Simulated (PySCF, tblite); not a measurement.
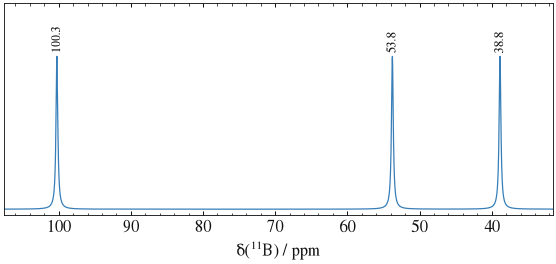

GIAO shifts, PBE0/pcSseg-1 in PySCF, at a GFN2-xTB geometry (a minimum by its frequencies), against BF₃.OEt₂ for ¹¹B computed at the same level. Gas phase, fully decoupled, line heights follow the number of nuclei, widths are arbitrary (no quadrupolar broadening); values of one conformer, averaged over methyl-type rotors and exact or near symmetry; other conformers aren't averaged in.

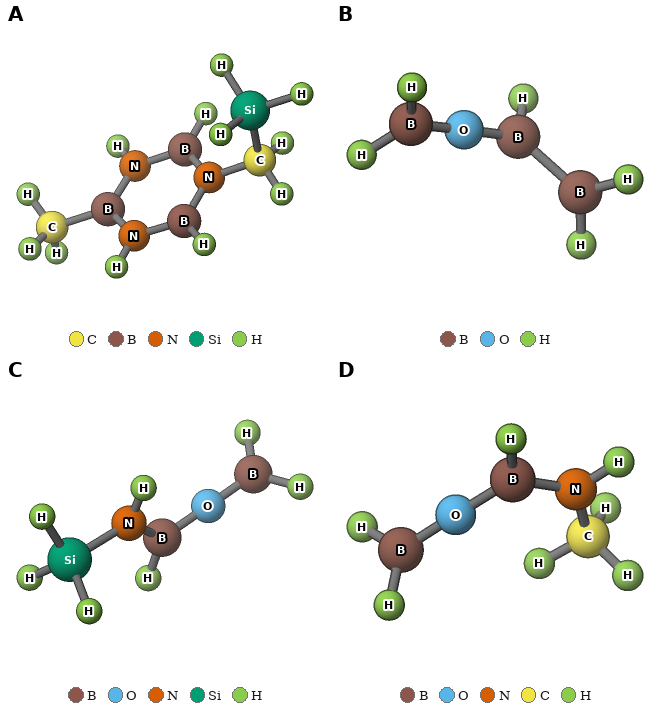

Which structure fits the spectrum? Choose among the lettered structures.

Structure B, B₃H₅O, SMILES BBOB. Its ¹¹B signals: 100.3 (1 B), 53.8 (1 B), 38.8 (1 B) ppm.

Note: the tight-binding geometry is rougher than a DFT one and adds to the error.

Hardware: 8 runs behind this (inputs of 9 to 21 atoms), on one thread of Arm Neoverse N1.
